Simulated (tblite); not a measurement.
# Run report: CH7Ge2O, property calculation

System: CH7Ge2O, multiplicity 2, SMILES C[O][GeH2][GeH2].
Method: GFN1-xTB, U-SCC (tblite 0.8.0).

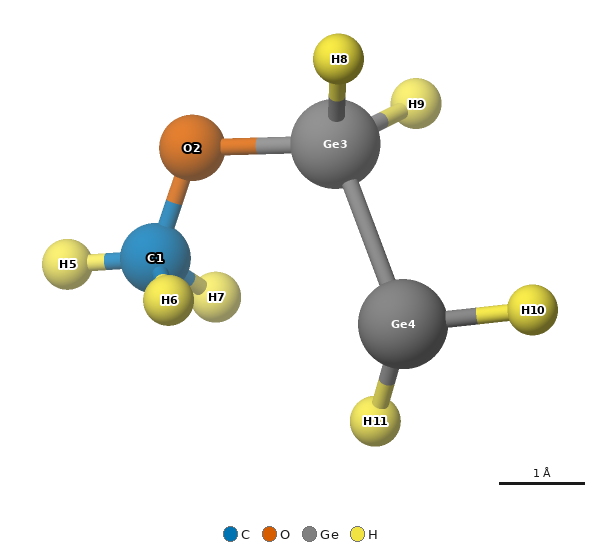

*The structure (ball-and-stick view, seen at a tilt; atoms are numbered from 1 in the order of the input). Sticks mark near contacts.*

Bond lengths as drawn: C–H 1.10 to 1.12 Å, C–O 1.38 Å, Ge–Ge 2.40 Å, Ge–H 1.55 to 1.56 Å and Ge–O 1.77 Å.

### Input file (run.py)
```python
# GFN1-xTB single point with population analysis
import json
import numpy as np
from tblite.interface import Calculator
from rdkit import Chem
from rdkit.Chem import AllChem

rdmol = Chem.AddHs(Chem.MolFromSmiles('C[O][GeH2][GeH2]'))
AllChem.EmbedMolecule(rdmol, randomSeed=2943)
symbols = [a.GetSymbol() for a in rdmol.GetAtoms()]
numbers = np.array([a.GetAtomicNum() for a in rdmol.GetAtoms()])
positions = rdmol.GetConformer().GetPositions() / 0.529177210903

xtb = Calculator("GFN1-xTB", numbers, positions, charge=0, uhf=1)
xtb.set("verbosity", 0)
xtb.set("max-iter", 500)
xtb.set("guess", 1)  # eeq
xtb.set("temperature", 1000 * 3.166811563e-6)  # kelvin to hartree
xtb.set("accuracy", 0.3)
xtb.add("spin-polarization", 1.0)
xtb.add("bond-orders")
xtb.add("molecular-multipoles")
sp = xtb.singlepoint()

thr = 0.1
print(f"total energy: {sp.get('energy') * 27.211386:.8f} eV")
eps = np.atleast_2d(sp.get("orbital-energies")) * 27.211386
occ = np.atleast_2d(sp.get("orbital-occupations"))
filled = occ.sum(axis=0) if eps.shape[0] == 1 else occ[0]
homo = np.nonzero(filled > 0.5)[0].max()
print(f"HOMO {eps[0, homo]:.4f} eV")
if homo + 1 < eps.shape[1]:
    print(f"LUMO {eps[0, homo + 1]:.4f} eV, gap {eps[0, homo + 1] - eps[0, homo]:.4f} eV")
mu = sp.get("dipole") * 2.541746
print(f"Dipole moment: {np.linalg.norm(mu):.4f} D, components " + " ".join(f"{c:.4f}" for c in mu))
q = sp.get("charges")
print("atom     charge    atomic energy/Eh")
for i, (s, e) in enumerate(zip(symbols, sp.get("energies"))):
    print(f"{s:<2}{i + 1:<3} {q[i]:9.4f} {e:14.6f}")
bo = sp.get("bond-orders")
bo = bo[..., 0] if bo.ndim == 3 else bo
print("Bond orders above {}:".format(thr))
for i in range(len(symbols)):
    for k in range(i):
        if bo[i, k] > thr:
            print(f"  {symbols[k]}{k + 1}-{symbols[i]}{i + 1}  {bo[i, k]:.3f}")
print("traceless quadrupole (xx xy yy xz yz zz, e bohr^2):", np.round(sp.get("quadrupole"), 4))
out = {k: np.asarray(sp.get(k)).tolist() for k in ("energy", "gradient", "charges", "dipole", "orbital-energies", "orbital-occupations", "bond-orders", "energies", "quadrupole")}
out.update(symbols=symbols, positions=(positions * 0.529177210903).tolist())
json.dump(out, open("results.json", "w"))
```

Machine: 1 thread of AMD EPYC (Zen 5), 192 GiB of memory available, shared host.

Run as:
```bash
python run.py
```

### Output
```
total energy: -377.50468263 eV
HOMO -10.3266 eV
LUMO -7.3170 eV, gap 3.0096 eV
Dipole moment: 1.4843 D, components 0.7470 -1.2817 -0.0490
atom     charge    atomic energy/Eh
C 1      0.1972      -2.145389
O 2     -0.4905      -4.733008
Ge3      0.3312      -1.751534
Ge4      0.0393      -1.724176
H 5      0.0279      -0.513462
H 6      0.0144      -0.512328
H 7      0.0131      -0.511056
H 8     -0.0302      -0.494099
H 9     -0.0248      -0.491363
H 10    -0.0426      -0.500013
H 11    -0.0350      -0.496613
Bond orders above 0.1:
  C1-Ge3  0.979
  C1-Ge4  0.960
  O2-H5  0.835
  O2-H8  0.283
traceless quadrupole (xx xy yy xz yz zz, e bohr^2): [-3.2814  6.1266  1.9142 -2.0378  0.1116  1.3672]
```

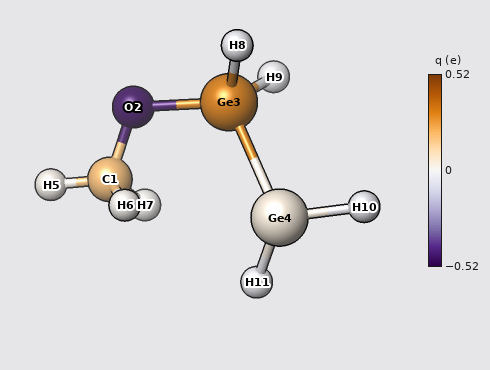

*Mulliken charges, as the colour of each atom (ball-and-stick view, seen at a tilt; atoms are numbered from 1 in the order of the input).*

By element: C +0.20, O −0.49, Ge +0.04 to +0.33 and H −0.04 to +0.03 e.

### Results in brief

| quantity | value |
| --- | --- |
| outcome | converged |
| total energy | −13.873041 hartree |
| basis functions | 40 |
| largest force | 1.540 eV/Å |
| dipole moment | 1.48 D |
| peak memory | 0.11 GiB |

### Remarks

Settings noted for this run: accuracy; etemp; guess; max_iter; spinpol.

Run time: the tblite run behind this (11 atoms in its input) took 0.2 s of wall time on one thread of AMD EPYC 9R45 (Zen 5). The machine was shared, so the time is rough.
